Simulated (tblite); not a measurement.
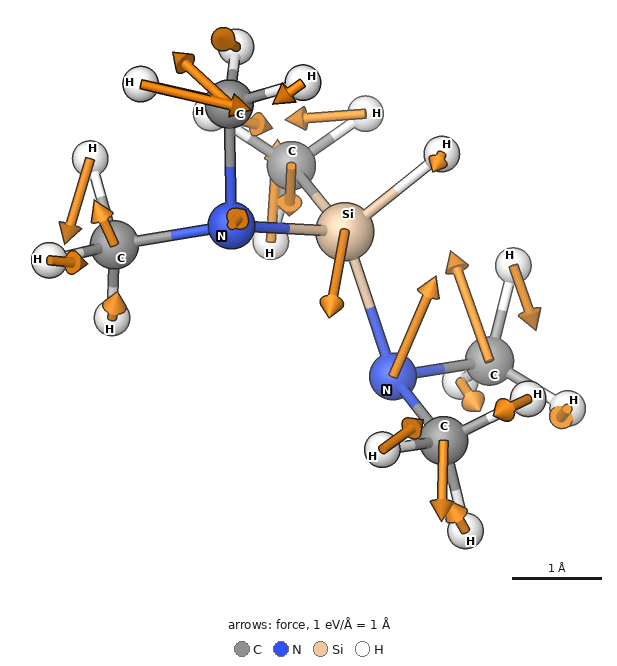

Starting geometry of C5H16N2Si with the computed forces as orange arrows. The picture is a ball-and-stick view, seen from a free direction.

Theory: GFN2-xTB geometry optimisation, gas phase (tblite). 

### Is this structure relaxed? If not, where do the atoms go?

It isn't relaxed: the largest force vector, on a C atom, is 1.41 eV/Å. The final displacements have little in common with the starting forces (cosine between the two patterns 0.28). The energy falls by 30.6 kcal/mol in 175 geometry steps. The largest move after the best rigid fit is that of an H atom, 1.30 Å. Largest moves by element: H 1.30 Å, C 0.66 Å, Si 0.43 Å, N 0.40 Å. Among the contacts that change: N–Si 1.776 → 1.723 Å, C–H 1.132 → 1.095 Å, C–N 1.474 → 1.440 Å, C–H 1.116 → 1.085 Å. Bond angles that change, for instance: C–N–Si 105.6° → 122.2°, Si–N–C 106.3° → 121.0°, N–Si–N 114.6° → 104.7°. Among other motions, groups turn about C–Si by about 30°. Cost: 1.4 s on 1 thread of Arm Neoverse V2, with other jobs on the host.
